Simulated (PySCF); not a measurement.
# MoS(OH)₂: structure of the singlet

The task is one start of a wider search on MoS(OH)₂: the singlet, built as T-shaped (ligand arrangement 1). It is relaxed, tested by its Hessian and followed downhill if it is a saddle.

Program: PySCF 2.14.0. Level of theory: PBE0, basis Mo def2-SVP with ECP28, S def2-SVP, O def2-SVP, H def2-SVP, scalar-relativistic core potentials, no spin–orbit coupling, density fitting. These are calculated values, not measurements.

## Step 1: The starting structure

6 atoms, charge 0, spin multiplicity 1.

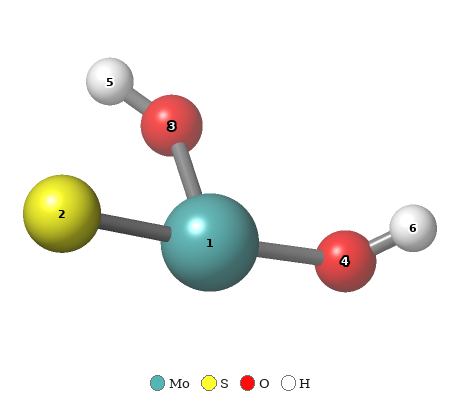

Start geometry, drawn with molybdenum teal, sulfur yellow, oxygen red, hydrogen white; atoms are numbered from 1 in the order of the file.

Coordinates in bohr (charge 0 multiplicity 1):
```
Mo    0.3997    0.0085   -0.4429
S    -3.6608    0.0085   -0.3012
O     0.3997    0.0085    3.3555
O     4.1958    0.0085   -0.3104
H    -0.9900    0.0085    4.5216
H     5.3612   -1.3812   -0.2696
```

## Step 2: T-shaped (ligand arrangement 1) start, singlet: relaxation

The steps below are one call of a driver around PySCF. For each, scf.py gives the equivalent set-up of the SCF; relaxations use the driver's own optimiser. Before each start the driver seeks the lowest SCF state from one or more starting densities and follows internal instabilities, so scf.py alone need not reach the same state.

The program finds C1 symmetry in the start. Threshold on the gradient: 0.0003 Eh/bohr, with a further test on the energy change.

The input, scf.py:

```python
from pyscf import gto, scf, dft
mol = gto.M(atom='''
Mo     0.211510     0.004522    -0.234368
S     -1.937190     0.004522    -0.159368
O      0.211510     0.004522     1.775632
O      2.220310     0.004522    -0.164268
H     -0.523890     0.004522     2.392732
H      2.837010    -0.730878    -0.142668''',
    basis={'Mo': 'def2-SVP', 'S': 'def2-SVP', 'O': 'def2-SVP', 'H': 'def2-SVP'},
    ecp={'Mo': 'def2-SVP'},
    charge=0, spin=0)
mf = dft.RKS(mol, xc='PBE0')
mf.grids.atom_grid = (50, 194)
aux = {'Mo': 'def2-universal-JKFIT', 'S': 'def2-universal-JKFIT', 'O': 'def2-universal-JKFIT', 'H': 'def2-universal-JKFIT'}
mf = mf.density_fit(auxbasis=aux)
mf.kernel()
```

Energy and gradient, step by step (not every step is listed):

```csv
step,energy (Eh),change (kJ/mol),largest gradient (Eh/bohr)
0,-617.465634,0.00,0.10429
1,-617.496737,-81.66,0.06837
2,-617.513047,-124.49,0.09911
3,-617.528213,-164.30,0.02173
4,-617.540596,-196.81,0.02711
5,-617.549834,-221.07,0.01984
6,-617.551748,-226.09,0.01392
7,-617.553187,-229.87,0.01317
8,-617.554325,-232.86,0.01655
9,-617.554671,-233.77,0.00673
10,-617.554870,-234.29,0.00506
12,-617.555595,-236.19,0.00932
14,-617.556269,-237.96,0.00670
16,-617.557107,-240.16,0.00421
18,-617.557623,-241.52,0.00742
20,-617.557790,-241.96,0.00312
22,-617.558304,-243.31,0.00555
24,-617.558803,-244.62,0.00904
26,-617.559025,-245.20,0.00759
28,-617.559157,-245.54,0.00112
30,-617.559220,-245.71,0.00125
31,-617.559228,-245.73,0.00096
32,-617.559235,-245.75,0.00067
33,-617.559243,-245.77,0.00061
34,-617.559247,-245.78,0.00071
35,-617.559249,-245.79,0.00041
36,-617.559249,-245.79,0.00020
```

The walk took 76 s on 4 threads, shared host.

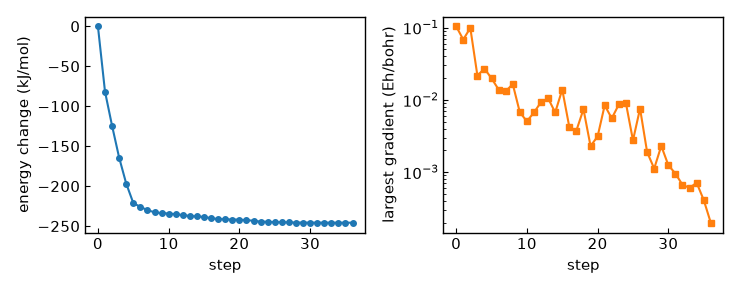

How energy and gradient fall.

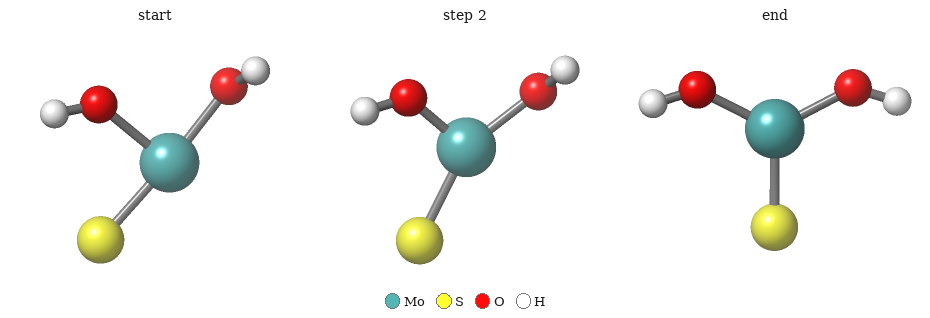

The geometry along the walk, at one scale.

End point (C2v, 36 steps, 245.8 kJ/mol gained): Mo–O 1.833 Å (×2), Mo–S 2.085 Å, O–H 0.964 Å (×2); H–O–Mo 134.7°, H–O–Mo 135.4°, O–Mo–O 124.9°, O–Mo–S 117.3°, O–Mo–S 117.8°.

## Step 3: Is it a minimum? Harmonic modes

The point is checked on the finer grid, and tightened if its gradient asks for it. The Hessian and the dipole derivatives come from central differences of analytic gradients, with steps of 0.01 bohr.

scf.py, as its differences from that of step 2:

```diff
@@ -3,6 +3,6 @@
-Mo     0.211510     0.004522    -0.234368
-S     -1.937190     0.004522    -0.159368
-O      0.211510     0.004522     1.775632
-O      2.220310     0.004522    -0.164268
-H     -0.523890     0.004522     2.392732
-H      2.837010    -0.730878    -0.142668''',
+Mo     0.178805     0.006744     0.151297
+S     -1.412354    -0.053273    -1.195075
+O     -0.218188     0.260095     1.922149
+O      1.869590    -0.197806    -0.524800
+H     -1.029448     0.381502     2.429189
+H      2.241067    -0.335801    -1.403968''',
@@ -13 +13 @@
-mf.grids.atom_grid = (50, 194)
+mf.grids.atom_grid = (75, 302)
```

This SCF starts from the last density.

SCF at the final geometry:

```text
init E= -617.559218724637
  HOMO = -0.210535666308637  LUMO = -0.0870226359515589  gap/eV = 3.36096
cycle= 1 E= -617.559218724442  delta_E= 1.95e-10  |g|= 2.81e-05  |ddm|= 3.4e-05
  HOMO = -0.210543454065906  LUMO = -0.0870279039094872  gap/eV = 3.36103
cycle= 2 E= -617.559218722105  delta_E= 2.34e-09  |g|= 9.65e-05  |ddm|= 0.000117
  HOMO = -0.210537126778668  LUMO = -0.087023481245919  gap/eV = 3.36098
cycle= 3 E= -617.55921872465  delta_E= -2.54e-09  |g|= 4.09e-06  |ddm|= 9.28e-05
  HOMO = -0.210537232223061  LUMO = -0.0870235662619219  gap/eV = 3.36098
cycle= 4 E= -617.559218724656  delta_E= -5.23e-12  |g|= 5.78e-07  |ddm|= 3.49e-06
  HOMO = -0.210537274070937  LUMO = -0.0870236721429891  gap/eV = 3.36098
Extra cycle  E= -617.559218724648  delta_E= 7.62e-12  |g|= 1.3e-06  |ddm|= 2.27e-06
converged SCF energy = -617.559218724648
```

The whole step took 50 s.

Geometry: C2v; Mo–O 1.832 Å (×2), Mo–S 2.085 Å, O–H 0.964 Å (×2); H–O–Mo 135.1° (×2), O–Mo–O 124.9°, O–Mo–S 117.6° (×2).

Modes, for the most abundant isotopes:

| symmetry | ω (cm⁻¹) | IR (km/mol) | μ (u) |
| --- | --- | --- | --- |
| b1 | 158 | 17.2 | 4.89 |
| b2 | 169 | 3.1 | 6.09 |
| a1 | 201 | 11.9 | 5.26 |
| a1 | 412 | 207 | 1.18 |
| a2 | 415 | 0.0 | 1.15 |
| b2 | 449 | 110 | 1.29 |
| b1 | 485 | 148 | 1.24 |
| a1 | 594 | 43.1 | 31.20 |
| a1 | 751 | 100 | 9.17 |
| b2 | 797 | 131 | 7.40 |
| b2 | 3901 | 617 | 1.07 |
| a1 | 3910 | 12.7 | 1.07 |

Every mode is real; the point is a minimum.

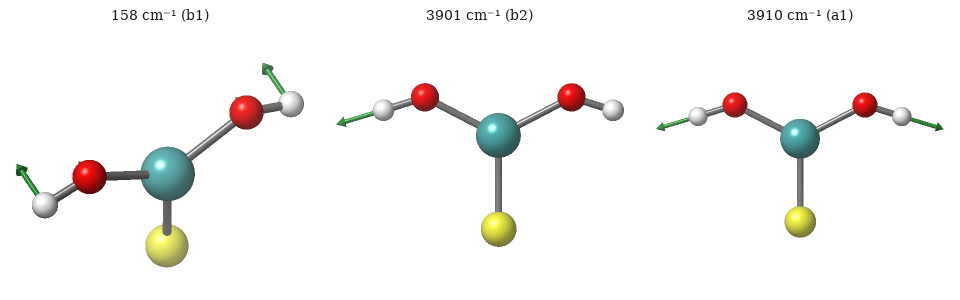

How the atoms move in 3 of the modes.

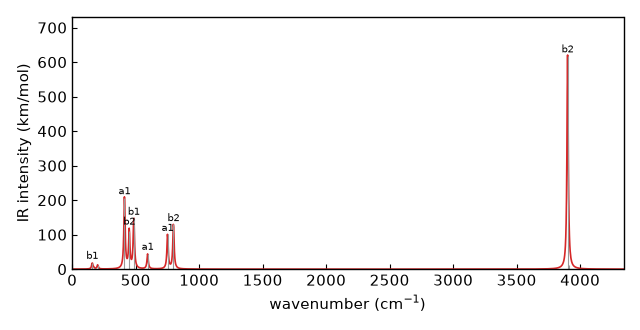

The harmonic infrared spectrum (widths in cm⁻¹). Lines are broadened to a width of 12 cm⁻¹ (Lorentzian).

Properties at this point:

| Property | Result |
| --- | --- |
| Dipole moment | 1.03 D |
| Highest occupied level | -5.73 eV |
| Lowest empty level | -2.37 eV |
| Rotational constants | 0.1729, 0.1097, 0.06713 cm⁻¹ |
| Zero-point energy | 73.2 kJ/mol |
| Principal polarisabilities | 51.3, 58.4, 72.3 bohr³ |
| Atomisation energy without zero-point energy | 2070 kJ/mol |
| Principal traceless quadrupole moments about the centre of mass | -9.62, -7.48, 17.09 D Å |
| Entropy at 298.15 K and 1 bar | 325.8 J/(mol K) |
| Heat capacity Cp at 298.15 K | 90.1 J/(mol K) |
| Enthalpy at 298.15 K above 0 K | 18.39 kJ/mol |
| Rotational symmetry number | 2 |

Charges (e) and bond orders:

```tsv
atom	Mulliken	Löwdin	polar tensor	Mayer order to Mo1
Mo1	0.55	-0.33	1.23	–
S2	-0.17	0.26	-0.44	2.52
O3,4	-0.43	-0.09	-0.76	1.23
H5,6	0.25	0.13	0.36	0.03
```

Outer orbital energies (eV). occupied: -11.88, -11.08, -10.51, -10.20, -9.14, -8.29, -8.18, -5.73; empty: -2.37, -2.24, -1.46, -0.67.

Mulliken populations on Mo1 (outside its core potential): s 2.67, p 6.47, d 4.25, f 0.06.

## Step 4: Stability of the closed shell

At the lowest minimum the closed shell is tested against spin polarisation, on the (50, 194) grid. It is unstable: an open-shell solution lies lower. That solution was not followed to a minimum here.

## Step 5: Summary of results

```
                            quantity                                                                                                                     value
                             minimum                                                           singlet, C2v (closed shell, unstable towards spin polarisation)
                            geometry                  Mo–O 1.832 Å (×2), Mo–S 2.085 Å, O–H 0.964 Å (×2); H–O–Mo 135.1° (×2), O–Mo–O 124.9°, O–Mo–S 117.6° (×2)
                  wavenumbers (cm⁻¹)  158 (b1), 169 (b2), 201 (a1), 412 (a1), 415 (a2), 449 (b2), 485 (b1), 594 (a1), 751 (a1), 797 (b2), 3901 (b2), 3910 (a1)
                       dipole moment                                                                                                                    1.03 D
highest occupied, lowest empty level                                                                                                           -5.73, -2.37 eV
          polar-tensor charge of Mo1                                                                                                                   +1.23 e
                   zero-point energy                                                                                                               73.2 kJ/mol
```

What this shows: From C1 at the start the molecule goes to a C2v minimum. The strongest infrared band lies at 3901 cm⁻¹ (b2). Only this shape and spin were tried, so other structures or states may lie lower. The closed shell proved unstable towards spin polarisation, so a lower open-shell solution exists.

The search up to here took 2.3 min.
